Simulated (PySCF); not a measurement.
# GaCl (charge +1, doublet): what the fields show

```xyz
2

Ga    0.0000    0.0000   -0.7088
Cl    0.0000    0.0000    1.3972
```

Theory: PBE0/cc-pVTZ(-PP), non-relativistic Hamiltonian with scalar-relativistic core potentials where named, at a bond length of 2.106 Å in PySCF 2.14.0.

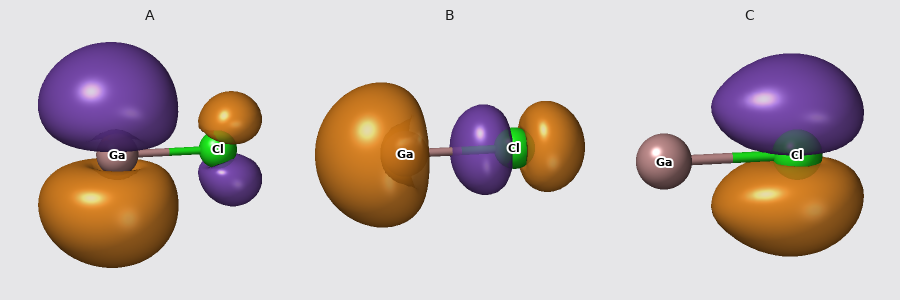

Figure 1. Three frontier α-spin orbitals, each drawn at the value that holds 80 % of its norm (orange and purple are the two phases), in no order; of a degenerate pair one member is drawn.

Name the orbitals and rank them from lowest to highest energy.

Answer. Orbital C: π, occupied in this spin, −15.95 eV; mainly on Cl (95 %).
Orbital B: σ, occupied in this spin, −15.40 eV; shared between the atoms (Ga 65 %, Cl 35 %).
Orbital A: π, empty in this spin, −8.23 eV; mainly on Ga (95 %).

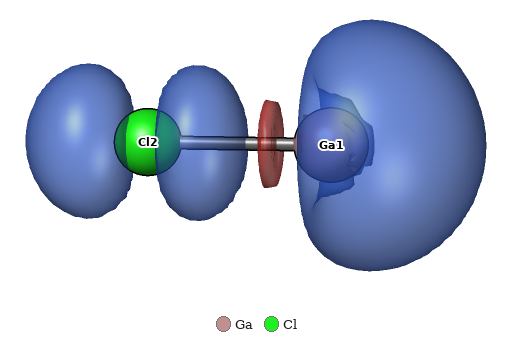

Figure 2. Isosurfaces of the spin density (α minus β) at +0.02 (blue) and −0.02 e/Å³ (red), seen from one side.

Which atoms carry the spin?

Answer. The unpaired spin (1 electron) lies mostly on Ga1 (about 0.7) and Cl2 (about 0.3), in electrons by Hirshfeld's partition.

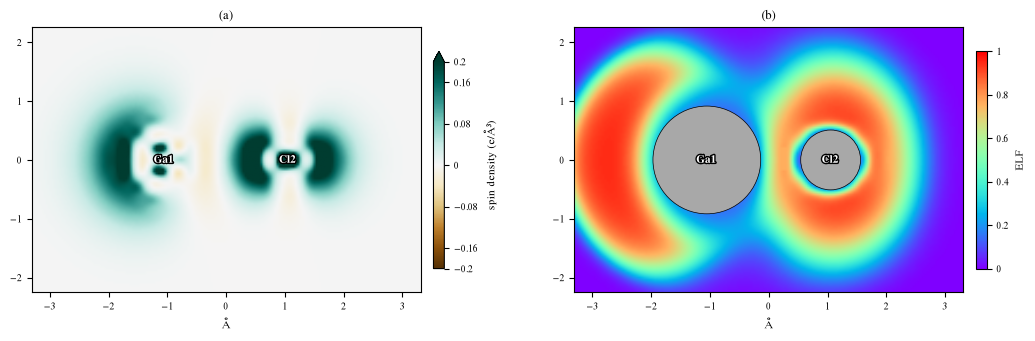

Figure 3. (a) spin density (α minus β); (b) ELF on a plane that holds the molecular axis. Grey discs cover the atomic cores in the ELF map.

Read the bonding off the picture.

Answer. Atoms in the plane: Ga and Cl.
Ga–Cl (2.11 Å): the ELF peaks at about 0.75 in the valence shell of Cl, 0.8 Å from its nucleus, and is about 0.55 at the midpoint.
The ELF also peaks beside Cl2, away from the bonds: non-bonding electrons, paired or unpaired.
